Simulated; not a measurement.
# ZnCdH4: what a guessed cell relaxes into, part 2 of 2

Where does this trial cell of ZnCdH4 go when cell and atoms are let free?

DFT PBE, scalar-relativistic, plane waves, PAW.

**4. Full relaxation**

The end of the coarse run is made exact in the group found at a tolerance of 0.06 Å and reduced to its primitive cell.

input.yaml reads:

```yaml
crystal:
  lattice:
    - [2.9809044776, 0.0, 0.0]
    - [-1.4904522388, 2.5815390038, 0.0]
    - [0.0, 0.0, 7.1376908297]
  atoms:
    - { symbol: Zn, position: [0.0, 0.0, 0.0] }
    - { symbol: Cd, position: [0.0, 0.0, 0.5] }
    - { symbol: H, position: [0.3333333333, 0.6666666667, 0.1646905564] }
    - { symbol: H, position: [0.3333333333, 0.6666666667, 0.8353094436] }
    - { symbol: H, position: [0.6666666667, 0.3333333333, 0.1646905564] }
    - { symbol: H, position: [0.6666666667, 0.3333333333, 0.8353094436] }
basis:
  ecutwfc: 420
kpoints:
  mp_grid: { grid: [12, 12, 6] }
hamiltonian:
  xc: pbe
scf:
  occupations: { method: gaussian, width: 0.1 }
output:
  forces: true
  stress: true
  eigenvalues: true
  write_density: true
  write_potential: true
  elf: true
  volumetric_format: npy
relax:
  adjacent_minimum: "off"
  f_tol: 0.01
  max_steps: 80
  cell: { stress_tol: 0.05 }
```

Started as:

```console
dft run input.yaml --threads 1 --pin off --max-ram 2048MiB --backend cpu --events-out ev --progress --plain --runs-dir out
```

Log:

```text
Warning: RAYON_NUM_THREADS=1 ignored (pool sized by the plan → 1); use --threads N
Engine: dft, x86_64-unknown-linux-gnu
Pseudopotentials: kind: paw
Pseudopotential: Zn, paw, valence charge 12, recommended cutoff 420 eV (normal), Zn.paw
Pseudopotential: Cd, paw, valence charge 20, recommended cutoff 420 eV (normal), Cd.paw
Pseudopotential: H, paw, valence charge 1, recommended cutoff 420 eV (normal), H.paw
Functional definition: PBE
  parameter kappa = 0.804
  parameter beta = 0.06672455060314922
  exchange = pbe_x(kappa = kappa, mu = beta*pi^2/3)
  correlation = pbe_c(beta = beta)
Crystal: 6 atoms, lattice volume = 54.927 Å³
Basis set: ecut = 420 eV, 1043 PW (Γ), exchange–correlation on 40×40×96 points (8 copies of the dense FFT grid, shifted against one another)
Bands: 24, of which v1, the nominal top of the filled ones, is band 18 counted from 1 (17 counted from 0)
Symmetry: 24 space group operations
Space group: P6/mmm (ITA 191), of the structure as read, at distance tolerance 3.8e-5 Å
k-points: 76 of 864
Non-local potential: Zn, projectors of the file, l = 0: 2, l = 1: 2, l = 2: 3, l = 3: 1
Non-local potential: Cd, projectors of the file, l = 0: 3, l = 1: 2, l = 2: 2, l = 3: 1
Non-local potential: H, projectors of the file, l = 0: 2, l = 1: 1
PAW form: soft (Blöchl's): semilocal exchange-correlation on the pseudo side does not see the compensation charge
PAW one-centre angular grid: Zn, 590 points (default); XC on 64 Gauss nodes
PAW one-centre angular grid: Cd, 590 points (default); XC on 64 Gauss nodes
PAW one-centre angular grid: H, 110 points (default); XC on 64 Gauss nodes
Initial density: superposition of atomic densities (neutral atoms: chi_scale 0, normalization atom), corrected by the library's trained network
Initial wavefunctions: pseudopotential atomic-orbital guess
Functional: x = pbe(κ = 0.804, μ = 0.2195149727645171), c = pbe(β = 0.06672455060314922)
SCF iter   1: F=—  HF=-11632.553817 eV  |F-HF|=—  |Δ(HF+E_count)|=         —  Δρ=4.78e-3  dr2=5.26e-2  ethr=1.77e-3  ⟨swp⟩=5.8  Hψ=7950  notcnv=0  defer=1
preconditioner: auto → Kerker (q_TF=auto, 2.543 Å⁻¹)  [metal: Δε(μ)=0.043 eV  Ē_g=12.076 eV  σ=0.100 eV  W_gap=0.24  n_scr=10 (ndim 8)  ℏωp=26.5 eV  f_vac=0.000  D(μ)=1.79/eV (n_scr^D=4)]
SCF iter   2: F=—  HF=-11632.550570 eV  |F-HF|=—  |Δ(HF+E_count)|=   3.25e-3  Δρ=2.42e-3  dr2=2.06e-2  ethr=1.46e-4  ⟨swp⟩=1.1  Hψ=2439  notcnv=0  defer=1
SCF iter   3: F=—  HF=-11632.548545 eV  |F-HF|=—  |Δ(HF+E_count)|=   2.02e-3  Δρ=2.42e-3  dr2=8.73e-3  ethr=5.72e-5  ⟨swp⟩=2.0  Hψ=2111  notcnv=0  defer=1
SCF iter   4: F=—  HF=-11632.546535 eV  |F-HF|=—  |Δ(HF+E_count)|=   2.01e-3  Δρ=5.33e-4  dr2=8.22e-5  ethr=2.42e-5  ⟨swp⟩=2.0  Hψ=2193  notcnv=0  defer=1
SCF iter   5: F=—  HF=-11632.546664 eV  |F-HF|=—  |Δ(HF+E_count)|=   1.29e-4  Δρ=1.93e-4  dr2=1.87e-5  ethr=2.28e-7  ⟨swp⟩=2.0  Hψ=2973  notcnv=0  defer=12
SCF iter   6: F=—  HF=-11632.546660 eV  |F-HF|=—  |Δ(HF+E_count)|=   3.94e-6  Δρ=5.03e-5  dr2=1.23e-6  ethr=5.20e-8  ⟨swp⟩=2.2  Hψ=2719  notcnv=0  defer=12
SCF iter   7: F=—  HF=-11632.546661 eV  |F-HF|=—  |Δ(HF+E_count)|=   1.17e-6  Δρ=2.41e-5  dr2=2.87e-7  ethr=3.42e-9  ⟨swp⟩=2.3  Hψ=2788  notcnv=0  defer=12
SCF iter   8: F=-11632.546661 eV  HF=-11632.546661 eV  |F-HF|=1.96e-9  |Δ(HF+E_count)|=   7.81e-8  Δρ=6.20e-6  dr2=2.26e-8  ethr=2.78e-10  ⟨swp⟩=10.8  Hψ=11546  notcnv=0
SCF 1 converged in 8 iterations: F = -11632.546661 eV  dr2 = 2.26e-8
relax step   1: F+E_penalty+E_count = -11632.54666130 eV  Δ(F+E_penalty+E_count) = +0.000e0 eV  max|allowed force component| = 1.211e-1 eV/Å  Δτ_max = 0.0000 Å  P = -0.126 GPa  Ω = 54.927 Å³  (8 SCF iters, dr2 threshold 1.00e-7 eV, accepted)
Crystal: 6 atoms, lattice volume = 56.295 Å³
Basis set: ecut = 420 eV, 1057 PW (Γ), exchange–correlation on 40×40×96 points (8 copies of the dense FFT grid, shifted against one another)
Initial density: handed on by an earlier stage of this run
Initial wavefunctions: those handed on with the density
iter 1 solved again at ethr=6.54e-5 eV; its pass at ethr=3.10e-3 eV (dr2=2.35e-2 eV) is discarded
SCF iter   1: F=—  HF=-11632.567913 eV  |F-HF|=—  |Δ(HF+E_count)|=         —  Δρ=4.08e-3  dr2=2.40e-2  ethr=6.54e-5  ⟨swp⟩=1.1  Hψ=10364  notcnv=0
preconditioner: auto → none  [insulator: Δε(μ)=0.117 eV  Ē_g=12.047 eV  σ=0.100 eV  W_gap=0.59  n_scr=10 (ndim 8)  ℏωp=26.2 eV  f_vac=0.000  D(μ)=0.61/eV (n_scr^D=2)  ε∞_Penn≈5.7]
SCF iter   2: F=—  HF=-11632.563255 eV  |F-HF|=—  |Δ(HF+E_count)|=   4.66e-3  Δρ=1.55e-3  dr2=6.90e-3  ethr=6.54e-5  ⟨swp⟩=2.0  Hψ=2658  notcnv=0  defer=1
SCF iter   3: F=—  HF=-11632.561968 eV  |F-HF|=—  |Δ(HF+E_count)|=   1.29e-3  Δρ=9.60e-4  dr2=4.41e-4  ethr=1.92e-5  ⟨swp⟩=1.0  Hψ=2412  notcnv=0  defer=2
SCF iter   4: F=—  HF=-11632.561921 eV  |F-HF|=—  |Δ(HF+E_count)|=   4.68e-5  Δρ=2.96e-4  dr2=2.50e-5  ethr=1.22e-6  ⟨swp⟩=1.8  Hψ=2098  notcnv=0  defer=2
SCF iter   5: F=—  HF=-11632.561926 eV  |F-HF|=—  |Δ(HF+E_count)|=   5.12e-6  Δρ=8.25e-5  dr2=1.66e-6  ethr=6.94e-8  ⟨swp⟩=2.1  Hψ=2707  notcnv=0  defer=2
SCF iter   6: F=-11632.561927 eV  HF=-11632.561927 eV  |F-HF|=9.71e-9  |Δ(HF+E_count)|=   7.66e-7  Δρ=8.24e-6  dr2=1.74e-8  ethr=1.67e-9  ⟨swp⟩=11.2  Hψ=12857  notcnv=0
SCF 2 converged in 6 iterations: F = -11632.561927 eV  dr2 = 1.74e-8
relax step   2: F+E_penalty+E_count = -11632.56192693 eV  Δ(F+E_penalty+E_count) = -1.527e-2 eV  max|allowed force component| = 6.603e-2 eV/Å  Δτ_max = 0.0906 Å  P = +0.339 GPa  Ω = 56.295 Å³  energy of the carried Pulay correction = -1.609e-3 eV  (6 SCF iters, dr2 threshold 6.00e-7 eV, accepted)
Crystal: 6 atoms, lattice volume = 56.062 Å³
iter 1 solved again at ethr=7.92e-6 eV; its pass at ethr=3.10e-3 eV (dr2=2.85e-3 eV) is discarded
SCF iter   1: F=—  HF=-11632.564987 eV  |F-HF|=—  |Δ(HF+E_count)|=         —  Δρ=1.30e-3  dr2=2.85e-3  ethr=7.92e-6  ⟨swp⟩=1.3  Hψ=7895  notcnv=0
preconditioner: auto → none  [insulator: Δε(μ)=0.108 eV  Ē_g=12.018 eV  σ=0.100 eV  W_gap=0.54  n_scr=10 (ndim 8)  ℏωp=26.2 eV  f_vac=0.000  D(μ)=1.08/eV (n_scr^D=4)  ε∞_Penn≈5.8]
SCF iter   2: F=—  HF=-11632.564579 eV  |F-HF|=—  |Δ(HF+E_count)|=   4.08e-4  Δρ=5.28e-4  dr2=1.06e-3  ethr=7.92e-6  ⟨swp⟩=1.8  Hψ=2133  notcnv=0
SCF iter   3: F=—  HF=-11632.564383 eV  |F-HF|=—  |Δ(HF+E_count)|=   1.96e-4  Δρ=3.23e-4  dr2=3.96e-5  ethr=2.95e-6  ⟨swp⟩=1.6  Hψ=1918  notcnv=0
SCF iter   4: F=—  HF=-11632.564387 eV  |F-HF|=—  |Δ(HF+E_count)|=   4.37e-6  Δρ=8.19e-5  dr2=1.68e-6  ethr=1.10e-7  ⟨swp⟩=2.0  Hψ=2210  notcnv=0
iter 5 did not close the SCF: its close was put off for the readings that it lacked (scf_convergence_deferred on its scf_iter line)
SCF iter   5: F=-11632.564388 eV  HF=-11632.564388 eV  |F-HF|=8.99e-10  |Δ(HF+E_count)|=   7.17e-7  Δρ=2.33e-5  dr2=1.29e-7  ethr=4.68e-9  ⟨swp⟩=2.0  Hψ=2874  notcnv=0
SCF iter   6: F=-11632.564388 eV  HF=-11632.564388 eV  |F-HF|=5.01e-9  |Δ(HF+E_count)|=   5.03e-8  Δρ=3.30e-6  dr2=2.70e-9  ethr=3.59e-10  ⟨swp⟩=5.8  Hψ=10904  notcnv=0
SCF 3 converged in 6 iterations: F = -11632.564388 eV  dr2 = 2.70e-9
relax step   3: F+E_penalty+E_count = -11632.56438823 eV  Δ(F+E_penalty+E_count) = -2.461e-3 eV  max|allowed force component| = 2.151e-2 eV/Å  Δτ_max = 0.0288 Å  P = -0.004 GPa  Ω = 56.062 Å³  energy of the carried Pulay correction = -1.337e-3 eV  (6 SCF iters, dr2 threshold 6.00e-7 eV, accepted)
Crystal: 6 atoms, lattice volume = 56.208 Å³
iter 1 solved again at ethr=6.50e-7 eV; its pass at ethr=3.10e-3 eV (dr2=2.34e-4 eV) is discarded
SCF iter   1: F=—  HF=-11632.564663 eV  |F-HF|=—  |Δ(HF+E_count)|=         —  Δρ=3.55e-4  dr2=2.35e-4  ethr=6.50e-7  ⟨swp⟩=2.2  Hψ=8471  notcnv=0
preconditioner: auto → Kerker (q_TF=auto, 2.533 Å⁻¹)  [metal: Δε(μ)=0.083 eV  Ē_g=12.014 eV  σ=0.100 eV  W_gap=0.43  n_scr=10 (ndim 8)  ℏωp=26.2 eV  f_vac=0.000  D(μ)=0.89/eV (n_scr^D=2)]
SCF iter   2: F=—  HF=-11632.564654 eV  |F-HF|=—  |Δ(HF+E_count)|=   9.10e-6  Δρ=2.27e-4  dr2=1.24e-4  ethr=6.50e-7  ⟨swp⟩=1.0  Hψ=1824  notcnv=0
SCF iter   3: F=—  HF=-11632.564627 eV  |F-HF|=—  |Δ(HF+E_count)|=   2.68e-5  Δρ=9.62e-5  dr2=7.99e-6  ethr=3.44e-7  ⟨swp⟩=2.0  Hψ=2281  notcnv=0
SCF iter   4: F=—  HF=-11632.564606 eV  |F-HF|=—  |Δ(HF+E_count)|=   2.15e-5  Δρ=5.23e-5  dr2=1.11e-6  ethr=2.22e-8  ⟨swp⟩=2.0  Hψ=2460  notcnv=0
SCF iter   5: F=—  HF=-11632.564605 eV  |F-HF|=—  |Δ(HF+E_count)|=   2.71e-7  Δρ=1.81e-5  dr2=2.58e-7  ethr=3.07e-9  ⟨swp⟩=2.0  Hψ=2430  notcnv=0
SCF iter   6: F=-11632.564605 eV  HF=-11632.564605 eV  |F-HF|=7.04e-9  |Δ(HF+E_count)|=   1.89e-8  Δρ=5.76e-6  dr2=1.84e-8  ethr=8.03e-11  ⟨swp⟩=5.9  Hψ=10971  notcnv=0
SCF 4 converged in 6 iterations: F = -11632.564605 eV  dr2 = 1.84e-8
relax step   4: F+E_penalty+E_count = -11632.56460544 eV  Δ(F+E_penalty+E_count) = -2.172e-4 eV  max|allowed force component| = 1.935e-3 eV/Å  Δτ_max = 0.0080 Å  P = +0.007 GPa  Ω = 56.208 Å³  energy of the carried Pulay correction = -1.507e-3 eV  (6 SCF iters, dr2 threshold 2.89e-8 eV, accepted)
Basis set: ecut = 420 eV, 1057 PW (Γ), exchange–correlation on 48×48×100 points (8 copies of the dense FFT grid, shifted against one another)
Initial wavefunctions: pseudopotential atomic-orbital guess (no wavefunctions were taken with the density)
iter 1 solved again at ethr=5.29e-8 eV; its pass at ethr=3.10e-3 eV (dr2=1.90e-5 eV) is discarded
SCF iter   1: F=—  HF=-11632.565983 eV  |F-HF|=—  |Δ(HF+E_count)|=         —  Δρ=2.86e-4  dr2=1.52e-6  ethr=5.29e-8  ⟨swp⟩=3.0  Hψ=12648  notcnv=0
preconditioner: auto → Kerker (q_TF=auto, 2.533 Å⁻¹)  [metal: Δε(μ)=0.078 eV  Ē_g=12.012 eV  σ=0.100 eV  W_gap=0.41  n_scr=10 (ndim 8)  ℏωp=26.2 eV  f_vac=0.000  D(μ)=0.91/eV (n_scr^D=2)]
SCF iter   2: F=—  HF=-11632.566241 eV  |F-HF|=—  |Δ(HF+E_count)|=   2.57e-4  Δρ=1.54e-4  dr2=1.28e-6  ethr=4.21e-9  ⟨swp⟩=2.0  Hψ=2747  notcnv=0
SCF iter   3: F=—  HF=-11632.566313 eV  |F-HF|=—  |Δ(HF+E_count)|=   7.21e-5  Δρ=5.89e-5  dr2=1.16e-7  ethr=3.54e-9  ⟨swp⟩=2.0  Hψ=2366  notcnv=0
SCF iter   4: F=—  HF=-11632.566326 eV  |F-HF|=—  |Δ(HF+E_count)|=   1.36e-5  Δρ=4.73e-6  dr2=2.06e-8  ethr=3.22e-10  ⟨swp⟩=2.0  Hψ=2746  notcnv=0
SCF iter   5: F=—  HF=-11632.566326 eV  |F-HF|=—  |Δ(HF+E_count)|=   5.16e-8  Δρ=1.66e-6  dr2=5.03e-9  ethr=5.73e-11  ⟨swp⟩=2.2  Hψ=2300  notcnv=0
SCF iter   6: F=—  HF=-11632.566326 eV  |F-HF|=—  |Δ(HF+E_count)|=   1.52e-9  Δρ=8.49e-7  dr2=6.49e-10  ethr=1.40e-11  ⟨swp⟩=2.0  Hψ=2297  notcnv=0
SCF iter   7: F=—  HF=-11632.566326 eV  |F-HF|=—  |Δ(HF+E_count)|=   1.83e-9  Δρ=3.54e-7  dr2=1.16e-10  ethr=1.80e-12  ⟨swp⟩=1.4  Hψ=1892  notcnv=0
SCF iter   8: F=-11632.566326 eV  HF=-11632.566326 eV  |F-HF|=0.00e0  |Δ(HF+E_count)|=  6.55e-11  Δρ=3.69e-8  dr2=8.36e-13  ethr=1.00e-12  ⟨swp⟩=5.1  Hψ=7103  notcnv=0
SCF 5 converged in 8 iterations: F = -11632.566326 eV  dr2 = 8.36e-13
relax step   5: F+E_penalty+E_count = -11632.56632627 eV  Δ(F+E_penalty+E_count) = -1.721e-3 eV  max|allowed force component| = 2.550e-3 eV/Å  Δτ_max = 0.0000 Å  P = +0.030 GPa  Ω = 56.208 Å³  stress off target by 3.25e-2 GPa  SCF on the basis re-selected at this cell (its energy is not comparable with the rows above)  (8 SCF iters)
basis re-selected at this cell: Δ(F+E_penalty+E_count) = -1.721e-3 eV, ΔP = +0.023 GPa vs the last step (what re-selecting the basis moved, of the pressure what is left beyond the Pulay correction that the steps carried, after the strain that the cell walked since its last selection, with what the two solves' SCF thresholds leave and, on support functions, any second-order correction that the steps lacked; it is no measure of the basis error at this ecutwfc). The dense FFT grid was sized anew with the basis: this SCF ran on 24×24×50 points, the steps before it on 20×20×48, so part of this shift can come from that change (see relax.cell in the input reference). This SCF's stress stands 3.25e-2 GPa from its target on what of the cell is left free (relax.cell.stress_tol is 5.00e-2 GPa) and its largest allowed force component is 2.55e-3 eV/Å (relax.f_tol is 1.00e-2 eV/Å): within both
SCF converged after 8 iterations
Free energy (F): -11632.566326 eV
Harris-Foulkes:  -11632.566326 eV  (|F-HF|=0.00e0)
Internal energy: -11632.561786 eV  (E = F + TS)
E sigma→0 (E₀):  -11632.564056 eV
Entropy (-TS):   -0.004540 eV (-0.757 meV/atom)
Fermi energy:    8.675187 eV
--- Per-component energies (eV) ---
  E_band       = -471.699559
  E_kinetic    = 685.293217
  E_local      = -5493.321744  (includes V_loc(G=0)·N_el)
  E_nonlocal   = 652.262419
  E_hartree    = 2470.471292
  E_xc         = -347.841264
  E_vxc        = -317.655742  (∫ρ·V_xc dr)
  E_paw        = -5912.715624  (= ΣΔE_a)
  E_vpaw       = -939.216026  (= ΣTr[D̂ρ^β])
  E_aug_tail   = -0.004276  (compensation charges beyond the density's cutoff)
  E_ewald      = -3686.705806
  E_smearing   = -0.004540  (= −TS)
  E_closure    = 0.000000  (closes the sum)
  Σ components = -11632.566326   (vs F -11632.566326, Δ=0.00e0)
--- Forces (eV/Å), atoms counted from 1 ---
  atom   1  Zn     0.00000000    -0.00000000     0.00000000
  atom   2  Cd     0.00000000    -0.00000000     0.00000000
  atom   3  H     -0.00000000     0.00000000    -0.00255012
  atom   4  H     -0.00000000     0.00000000     0.00255012
  atom   5  H      0.00000000    -0.00000000    -0.00255012
  atom   6  H     -0.00000000    -0.00000000     0.00255012
  max |Σ_I F_I| component: 1.16e-18 eV/Å
--- Stress (GPa, compression-positive) ---
        0.028715       0.000000       0.000000
        0.000000       0.028715      -0.000000
        0.000000      -0.000000       0.032450
  P = ⅓ Tr σ = 0.0300 GPa (0.300 kbar)
--- Band table (eV; the first three rows and the last of 76) ---
  k-point 0: bands = ["-94.0881", "-55.1542", "-55.1096", "-55.1096", "-2.8939", "-0.7056", "-0.1958", "-0.1958", "0.4064", "0.4064", "0.6298", "1.1944", "1.3619", "1.3619", "1.6543", "1.6543", "2.9178", "10.4692", "12.7006", "13.0720", "14.8558", "21.0203", "21.0203", "21.8373"]
  k-point 1: bands = ["-94.0881", "-55.1542", "-55.1096", "-55.1096", "-2.8760", "-0.7057", "-0.1958", "-0.1958", "0.4065", "0.4065", "0.4404", "1.2521", "1.3619", "1.3619", "1.6542", "1.6542", "3.1687", "9.6766", "13.0745", "13.6746", "14.8501", "21.0485", "21.0485", "21.5408"]
  k-point 2: bands = ["-94.0881", "-55.1542", "-55.1096", "-55.1096", "-2.8385", "-0.7061", "-0.1958", "-0.1958", "0.1614", "0.4067", "0.4067", "1.3018", "1.3619", "1.3619", "1.6539", "1.6539", "3.6843", "8.6141", "13.0787", "14.8381", "15.2693", "20.4882", "21.1084", "21.1084"]
  k-point 75: bands = ["-94.0839", "-55.1486", "-55.1440", "-55.1440", "-0.1339", "-0.1339", "-0.0100", "-0.0100", "0.2647", "0.9462", "0.9462", "1.0559", "1.0559", "1.6326", "4.4063", "4.4063", "7.1530", "7.1530", "7.7431", "9.8029", "11.7705", "11.7705", "14.1350", "15.5908"]
--- Relaxed structure (4 steps of the walk, 4 accepted, 1 SCFs on fresh bases) ---
  F+E_penalty+E_count = -11632.56632627 eV   max|allowed force component| = 2.550e-3 eV/Å   (the final SCF, on the basis selected at the relaxed cell)
  cell:  # Å, volume = 56.2077 Å³
    - [2.99533527809042, 0.0, 0.0]
    - [-1.49766763904521, 2.59403644367803, 0.0]
    - [0.0, 0.0, 7.2339327335792785]
  atoms:
    - { symbol: Zn, position: [-3.8403514067579455e-34, -8.255004251628806e-34, 8.101235714117353e-20] }
    - { symbol: Cd, position: [9.891078142304685e-35, -2.0418944383294603e-34, 0.5] }
    - { symbol: H, position: [0.33333333333333337, 0.6666666666666667, 0.15491575652736586] }
    - { symbol: H, position: [0.33333333333333337, 0.6666666666666667, 0.8450842434726342] }
    - { symbol: H, position: [0.6666666666666667, 0.33333333333333337, 0.15491575652736586] }
    - { symbol: H, position: [0.6666666666666667, 0.33333333333333337, 0.8450842434726342] }
```

Run time: 14 s. Hardware: 1 thread of Intel Xeon 6975P-C (Granite Rapids), shared host; peak memory 0.46 GiB.

Step by step:

```csv
step,E - E(step 1) (eV/cell),largest force component (eV/Å),pressure (GPa),volume (Å³)
1,0.0000,0.1211,-0.13,54.93
2,-0.0153,0.0660,0.34,56.30
3,-0.0177,0.0215,0.00,56.06
4,-0.0179,0.0019,0.01,56.21
5,-0.0197,0.0026,0.03,56.21
```

Step 1 is the start. Step 5 repeats the geometry before it on a plane-wave basis chosen anew for that cell, so its energy need not be comparable with the rows above.

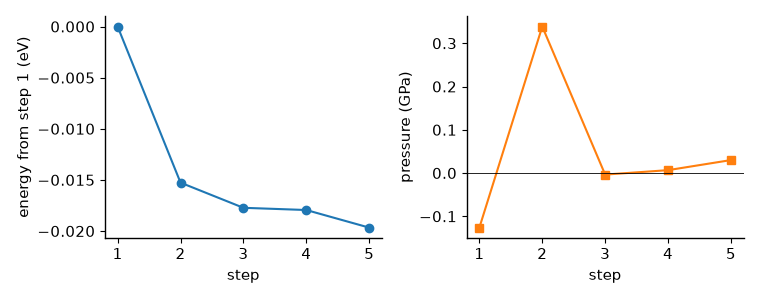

Energy and pressure along the relaxation.

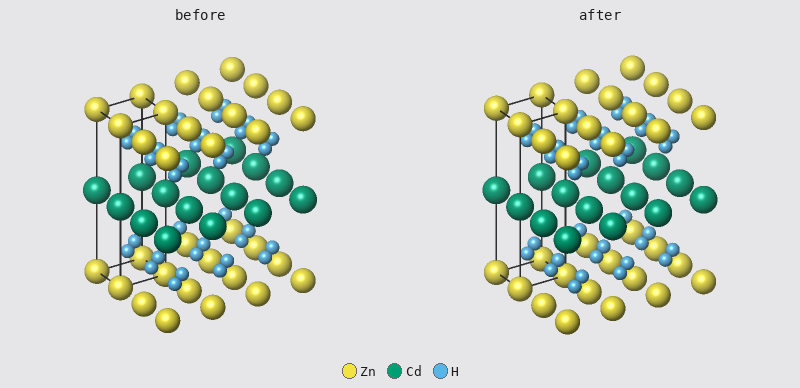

The structure before (left) and after (right) the relaxation, drawn at the same scale.

|  | before | after | change |
| --- | --- | --- | --- |
| a (Å) | 2.981 | 2.995 | +0.5 % |
| b (Å) | 2.981 | 2.995 | +0.5 % |
| c (Å) | 7.138 | 7.234 | +1.3 % |
| volume (Å³/atom) | 9.15 | 9.37 | +2.3 % |
| shortest distance (Å) | 1.721 | 1.729 | +0.5 % |
| space group (0.01 Å) | P6/mmm | P6/mmm | same |

The run keeps the 24 symmetry operations of the start, so it could not have lowered the symmetry.

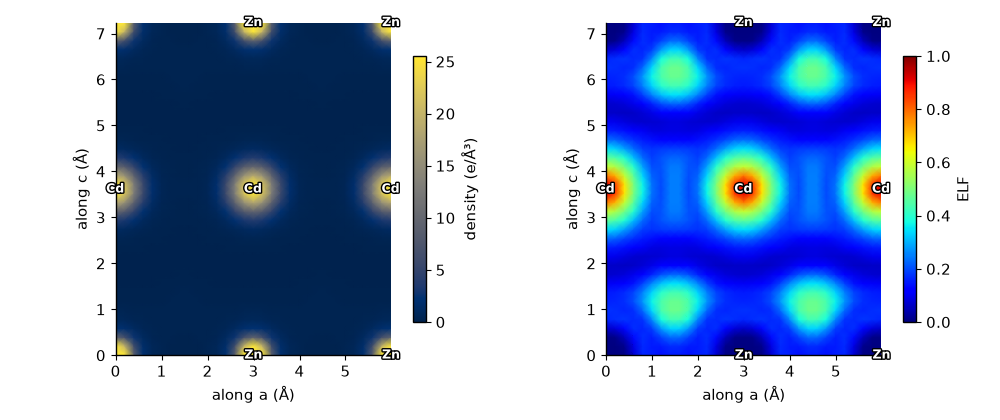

Density (left) and ELF (right) in a lattice plane of the grid's cell (edges 3.00 and 7.23 Å, at 1.000 of the third edge), which holds Zn and Cd. Only atoms in the plane are labelled; the density scale stops at 25.53 e/Å³. Both are smooth fields of the valence electrons: close to the nuclei they are not physical.

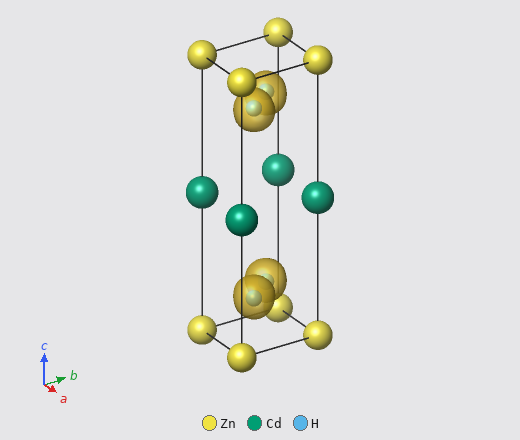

Surface of ELF = 0.85, drawn in one cell.

The highest ELF values outside the cores: 1.00 at H.

**5. What came out**

This closing draws on all 2 parts. Changes of volume or cell count from the first structure of part 1.

| quantity | value |
| --- | --- |
| symmetry at the end (tolerance 0.05 Å) | space group P6/mmm (No. 191) |
| conventional cell | a = 2.995 Å, b = 2.995 Å, c = 7.234 Å, α = 90.00°, β = 90.00°, γ = 120.00° |
| volume | 9.37 Å³/atom |
| energy over the elements (uncorrected; H, N, O, F and Cl as molecules) | +0.73 eV/atom |
| gap on the mesh | none (metal) |

What this shows: The space group P6/mmm (No. 191) is kept, and the volume per atom shrinks by 1.5 % from the first guess. The formation energy is positive, so the separate elements lie lower. No finished test with a distortion of lower symmetry is shown, so the end may be a saddle point.
